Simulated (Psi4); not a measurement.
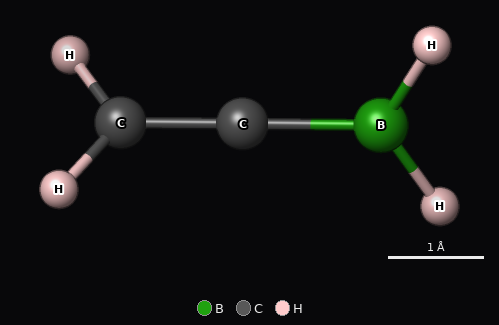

The structure (ball-and-stick view, seen at a tilt). Bond lengths as drawn: B–C 1.46 Å, B–H 1.17 Å, C–C 1.29 Å and C–H 1.08 Å.

# Run report: C2H4B, single-point calculation

System: C2H4B, multiplicity 2.
Method: B86bPBE/def2-TZVPD, UKS (Psi4 1.11).

The geometry comes from this level: GFN2-xTB.

### The input (job.py)
```python
import psi4

psi4.set_memory(1600000000)
psi4.set_num_threads(1)
psi4.core.set_output_file('output.dat', False)

m = psi4.geometry("""
0 2
B     -1.075830     0.425360    -0.773780
C      0.057000    -0.020470     0.039540
C      1.051750    -0.415380     0.756660
H     -2.062370    -0.207830    -0.792290
H     -0.989160     1.411380    -1.402080
H      1.668510    -1.268180     0.495290
H      1.350100     0.075110     1.676660
units angstrom
no_reorient
no_com
""")

psi4.set_options({
    'basis': 'def2-TZVPD',
    'reference': 'uks',
    'scf_type': 'pk',
    'dft_radial_points': 50,
    'dft_spherical_points': 194,
    'e_convergence': 1e-10,
})

E = psi4.energy('B86BPBE', molecule=m)
print(f'total energy {E:.8f} hartree = {E * 27.211386:.5f} eV')
```

Machine: 1 thread of AMD EPYC (Zen 3), 24 GiB of memory available, shared host.

Launched with:
```bash
python job.py
```

### Log
```
=> Loading Basis Set <=

    Name: DEF2-TZVPD
    Role: ORBITAL
    Keyword: BASIS

         ---------------------------------------------------------
                                   SCF
                              UKS Reference
                        1 Threads,   1525 MiB Core
         ---------------------------------------------------------

  ==> Geometry <==

    Molecular point group: c1
    Full point group: C1

    Geometry (in Angstrom), charge = 0, multiplicity = 2:

       Center              X                  Y                   Z               Mass
    ------------   -----------------  -----------------  -----------------  -----------------
         B           -1.075830000000     0.425360000000    -0.773780000000    11.009305360000
         C            0.057000000000    -0.020470000000     0.039540000000    12.000000000000
         C            1.051750000000    -0.415380000000     0.756660000000    12.000000000000
         H           -2.062370000000    -0.207830000000    -0.792290000000     1.007825032230
         H           -0.989160000000     1.411380000000    -1.402080000000     1.007825032230
         H            1.668510000000    -1.268180000000     0.495290000000     1.007825032230
         H            1.350100000000     0.075110000000     1.676660000000     1.007825032230

  Running in c1 symmetry.

  Rotational constants: A =      4.49221  B =      0.27903  C =      0.27360 [cm^-1]
  Rotational constants: A = 134672.95777  B =   8365.12921  C =   8202.26143 [MHz]
  Nuclear repulsion =   51.996406147714772

  Charge       = 0
  Multiplicity = 2
  Electrons    = 21
  Nalpha       = 11
  Nbeta        = 10

  ==> Algorithm <==

  SCF Algorithm Type is PK.
  DIIS enabled.
  MOM disabled.
  Fractional occupation disabled.
  Guess Type is SAD.
  Energy threshold   = 1.00e-10
  Density threshold  = 1.00e-06
  Integral threshold = 1.00e-12

  ==> Primary Basis <==

  Basis Set: DEF2-TZVPD
    Blend: DEF2-TZVPD
    Number of shells: 59
    Number of basis functions: 147
    Number of Cartesian functions: 165
    Spherical Harmonics?: true
    Max angular momentum: 3

  ==> DFT Potential <==

   => LibXC <=

    Version 7.1.2

   => Composite Functional: B86BPBE <=

    B86BPBE GGA Exchange-Correlation Functional

    Deriv               =              1
    GGA                 =           TRUE
    Meta                =          FALSE

    Exchange Hybrid     =          FALSE
    MP2 Hybrid          =          FALSE

   => Exchange Functionals <=

    1.0000   XC_GGA_X_B86_MGC

   => Correlation Functionals <=

    1.0000     XC_GGA_C_PBE

   => LibXC Density Thresholds  <==

    XC_GGA_C_PBE:  1.00E-12
    XC_GGA_X_B86_MGC:  1.00E-15

   => Molecular Quadrature <=

    Radial Scheme          =       TREUTLER
    Pruning Scheme         =           NONE
    Nuclear Scheme         =       TREUTLER

    Blocking Scheme        =         OCTREE
    BS radius alpha        =              1
    Pruning alpha          =              1
    Radial Points          =             50
    Spherical Points       =            194
    Total Points           =          66663
    Total Blocks           =            567
    Max Points             =            254
    Max Functions          =            146
    Weights Tolerance      =       1.00E-15

  ==> Integral Setup <==

  Using in-core PK algorithm.
   Calculation information:
      Number of atoms:                   7
      Number of AO shells:              59
      Number of primitives:             94
      Number of atomic orbitals:       165
      Number of basis functions:       147

      Integral cutoff                 1.00e-12
      Number of threads:                 1

  Performing in-core PK
  Using 118341762 doubles for integral storage.
  We computed 1506197 shell quartets total.
  Whereas there are 1567335 unique shell quartets.

  ==> DiskJK: Disk-Based J/K Matrices <==

    J tasked:                  Yes
    K tasked:                   No
    wK tasked:                  No
    Memory [MiB]:             1029
    Schwarz Cutoff:          1E-12

  Cached 33.3% of DFT collocation blocks in 0.090 [GiB].

  Minimum eigenvalue in the overlap matrix is 4.3946336051E-06.
  Reciprocal condition number of the overlap matrix is 4.3113777078E-07.
    Using symmetric orthogonalization.

  ==> Pre-Iterations <==

  SCF Guess: Superposition of Atomic Densities via on-the-fly atomic UHF (no occupation information).

   -------------------------
    Irrep   Nso     Nmo
   -------------------------
     A        147     147
   -------------------------
    Total     147     147
   -------------------------

  ==> Iterations <==

                        Total Energy        Delta E     RMS |[F,P]|

   @UKS iter SAD:  -102.64869559002071   -1.02649e+02   0.00000e+00
   @UKS iter   1:  -103.00759695584887   -3.58901e-01   5.30938e-03 DIIS/ADIIS
   @UKS iter   2:  -102.66151593603695    3.46081e-01   7.05255e-03 DIIS/ADIIS
   @UKS iter   3:  -103.32347841873253   -6.61962e-01   1.69134e-03 DIIS/ADIIS
   @UKS iter   4:  -103.35151021248014   -2.80318e-02   9.15224e-04 DIIS/ADIIS
   @UKS iter   5:  -103.35753065195124   -6.02044e-03   4.83698e-04 DIIS/ADIIS
   @UKS iter   6:  -103.36078940958782   -3.25876e-03   6.00758e-05 DIIS
   @UKS iter   7:  -103.36084428695025   -5.48774e-05   7.33325e-06 DIIS
   @UKS iter   8:  -103.36084600629034   -1.71934e-06   2.72509e-06 DIIS
   @UKS iter   9:  -103.36084628337989   -2.77090e-07   1.34534e-06 DIIS
   @UKS iter  10:  -103.36084634853094   -6.51511e-08   4.50728e-07 DIIS
   @UKS iter  11:  -103.36084635602764   -7.49669e-09   7.58721e-08 DIIS
   @UKS iter  12:  -103.36084635622221   -1.94575e-10   1.41250e-08 DIIS
   @UKS iter  13:  -103.36084635622541   -3.19744e-12   6.29750e-09 DIIS
  Energy and wave function converged.

  ==> Post-Iterations <==

   Electrons on quadrature grid:
      Nalpha   =   11.0000141992 ; deviation = 1.420e-05
      Nbeta    =   10.0000113811 ; deviation = 1.138e-05
      Ntotal   =   21.0000255803 ; deviation = 2.558e-05

   @Spin Contamination Metric:   3.741223541E-03
   @S^2 Expected:                7.500000000E-01
   @S^2 Observed:                7.537412235E-01
   @S   Expected:                5.000000000E-01
   @S   Observed:                5.000000000E-01

    Orbital Energies [Eh]
    ---------------------

    Alpha Occupied:

       1A     -9.935725     2A     -9.912084     3A     -6.503527
       4A     -0.718730     5A     -0.551267     6A     -0.453151
       7A     -0.420301     8A     -0.351269     9A     -0.332739
      10A     -0.258440    11A     -0.221206

    Alpha Virtual:

      12A     -0.062396    13A     -0.026203    14A     -0.007085
      15A      0.022009    16A      0.049569    17A      0.056368
      18A      0.073080    19A      0.073642    20A      0.088627
      21A      0.095418    22A      0.106381    23A      0.113459
      24A      0.125306    25A      0.148575    26A      0.152219
      27A      0.164828    28A      0.177130    29A      0.201818
      30A      0.206139    31A      0.227614    32A      0.236379
      33A      0.245332    34A      0.250733    35A      0.255216
      36A      0.268907    37A      0.271863    38A      0.276760
      39A      0.284214    40A      0.292203    41A      0.297735
      42A      0.322894    43A      0.323164    44A      0.342213
      45A      0.351574    46A      0.375011    47A      0.382082
      48A      0.391716    49A      0.412172    50A      0.416860
      51A      0.441300    52A      0.448089    53A      0.460029
      54A      0.468431    55A      0.494901    56A      0.541226
      57A      0.551637    58A      0.554987    59A      0.578714
      60A      0.609383    61A      0.626932    62A      0.643345
      63A      0.652256    64A      0.670575    65A      0.685387
      66A      0.687502    67A      0.739159    68A      0.739868
      69A      0.807939    70A      0.856710    71A      0.867192
      72A      0.903063    73A      0.967061    74A      0.968321
      75A      1.040124    76A      1.074440    77A      1.123660
      78A      1.151932    79A      1.174537    80A      1.191801
      81A      1.238899    82A      1.261918    83A      1.314365
      84A      1.491448    85A      1.505386    86A      1.586147
      87A      1.601461    88A      1.644412    89A      1.691527
      90A      1.706026    91A      1.765744    92A      1.801375
      93A      1.818755    94A      1.832297    95A      1.850203
      96A      1.874664    97A      1.881336    98A      1.893338
      99A      1.917027   100A      1.946219   101A      1.983771
     102A      2.091930   103A      2.104465   104A      2.174696
     105A      2.175860   106A      2.248337   107A      2.333854
     108A      2.389511   109A      2.421384   110A      2.477925
     111A      2.490299   112A      2.498979   113A      2.562983
     114A      2.632808   115A      2.690545   116A      2.734828
     117A      2.778940   118A      2.785483   119A      2.787174
     120A      2.878579   121A      2.886969   122A      2.923406
     123A      2.998893   124A      3.053065   125A      3.075810
     126A      3.085757   127A      3.134599   128A      3.151929
     129A      3.161786   130A      3.248803   131A      3.320180
     132A      3.396558   133A      3.474381   134A      3.676201
     135A      3.724719   136A      3.783521   137A      3.875788
     138A      3.932657   139A      4.180451   140A      4.439146
     141A      4.647317   142A      4.685610   143A      4.838424
     144A      4.916382   145A     14.732538   146A     22.238203
     147A     22.818764

    Beta Occupied:

       1A     -9.926933     2A     -9.912679     3A     -6.500318
       4A     -0.706563     5A     -0.532560     6A     -0.444321
       7A     -0.407842     8A     -0.343759     9A     -0.327123
      10A     -0.253183

    Beta Virtual:

      11A     -0.170217    12A     -0.042269    13A     -0.005461
      14A     -0.002644    15A      0.025103    16A      0.053660
      17A      0.063071    18A      0.076688    19A      0.079486
      20A      0.095640    21A      0.098348    22A      0.119218
      23A      0.119636    24A      0.128153    25A      0.154482
      26A      0.164057    27A      0.168859    28A      0.180373
      29A      0.208609    30A      0.210767    31A      0.231841
      32A      0.246329    33A      0.251149    34A      0.260898
      35A      0.261219    36A      0.276120    37A      0.277937
      38A      0.281144    39A      0.293386    40A      0.297900
      41A      0.304387    42A      0.326811    43A      0.329480
      44A      0.350511    45A      0.360484    46A      0.378119
      47A      0.387025    48A      0.395560    49A      0.417657
      50A      0.432168    51A      0.446134    52A      0.452647
      53A      0.467201    54A      0.483758    55A      0.506846
      56A      0.545524    57A      0.558449    58A      0.575206
      59A      0.586248    60A      0.615795    61A      0.631177
      62A      0.651173    63A      0.661656    64A      0.677522
      65A      0.699158    66A      0.699477    67A      0.747510
      68A      0.749336    69A      0.823713    70A      0.860643
      71A      0.882702    72A      0.917545    73A      0.969805
      74A      0.989110    75A      1.056910    76A      1.083226
      77A      1.131990    78A      1.162582    79A      1.200956
      80A      1.208345    81A      1.249782    82A      1.284788
      83A      1.319853    84A      1.497234    85A      1.524373
      86A      1.615168    87A      1.631516    88A      1.651039
      89A      1.697695    90A      1.711525    91A      1.780177
      92A      1.808287    93A      1.826187    94A      1.848381
      95A      1.861471    96A      1.890960    97A      1.908123
      98A      1.910006    99A      1.932456   100A      1.968363
     101A      1.997838   102A      2.109962   103A      2.116154
     104A      2.184362   105A      2.186577   106A      2.271358
     107A      2.348667   108A      2.405912   109A      2.433426
     110A      2.487361   111A      2.504306   112A      2.517739
     113A      2.591538   114A      2.669779   115A      2.698494
     116A      2.745893   117A      2.791078   118A      2.795439
     119A      2.802696   120A      2.883597   121A      2.905677
     122A      2.945954   123A      3.023842   124A      3.058503
     125A      3.080208   126A      3.124352   127A      3.145875
     128A      3.173443   129A      3.202454   130A      3.259423
     131A      3.322089   132A      3.402398   133A      3.487000
     134A      3.692477   135A      3.741196   136A      3.807663
     137A      3.885487   138A      3.942983   139A      4.191771
     140A      4.449057   141A      4.658560   142A      4.710790
     143A      4.848781   144A      4.928535   145A     14.737825
     146A     22.239304   147A     22.829841

    Final Occupation by Irrep:
              A
    DOCC [    10 ]
    SOCC [     1 ]
    NA   [    11 ]
    NB   [    10 ]

  @UKS Final Energy:  -103.36084635622541

   => Energetics <=

    Nuclear Repulsion Energy =             51.9964061477147723
    One-Electron Energy =                -239.9799995206608685
    Two-Electron Energy =                 100.9309286913758541
    DFT Exchange-Correlation Energy =     -16.3081816746551524
    Empirical Dispersion Energy =           0.0000000000000000
    VV10 Nonlocal Energy =                  0.0000000000000000
    Total Energy =                       -103.3608463562254087

  UHF NO Occupations:
  HONO-2 :    9  A 1.9995277
  HONO-1 :   10  A 1.9992824
  HONO-0 :   11  A 1.0000000
  LUNO+0 :   12  A 0.0007176
  LUNO+1 :   13  A 0.0004723
  LUNO+2 :   14  A 0.0002888
  LUNO+3 :   15  A 0.0002397

Computation Completed

Properties will be evaluated at   0.000000,   0.000000,   0.000000 [a0]

Properties computed using the SCF density matrix

 Multipole Moments:

 ------------------------------------------------------------------------------------
     Multipole            Electronic (a.u.)      Nuclear  (a.u.)        Total (a.u.)
 ------------------------------------------------------------------------------------

 L = 1.  Multiply by 2.5417464519 to convert [e a0] to [Debye]
 Dipole X            :         -1.8523871            2.3440730            0.4916859
 Dipole Y            :          0.7083688           -0.9029489           -0.1945802
 Dipole Z            :         -1.3198667            1.6740706            0.3542039
 Magnitude           :                                                    0.6364565

 ------------------------------------------------------------------------------------

	total time  =         17 seconds =       0.28 minutes
```

### Results in brief

```json
{"quantity": "outcome", "value": "converged"}
{"quantity": "total energy", "value": "−103.360846 hartree"}
{"quantity": "basis functions", "value": "147"}
{"quantity": "⟨S²⟩", "value": "0.754"}
{"quantity": "dipole moment", "value": "1.62 D"}
{"quantity": "wall time", "value": "18 s"}
{"quantity": "peak memory", "value": "1.2 GiB"}
```

### Notes

Settings chosen away from the usual ones: grid set to [50, 194]; e_convergence set to 1e-10.
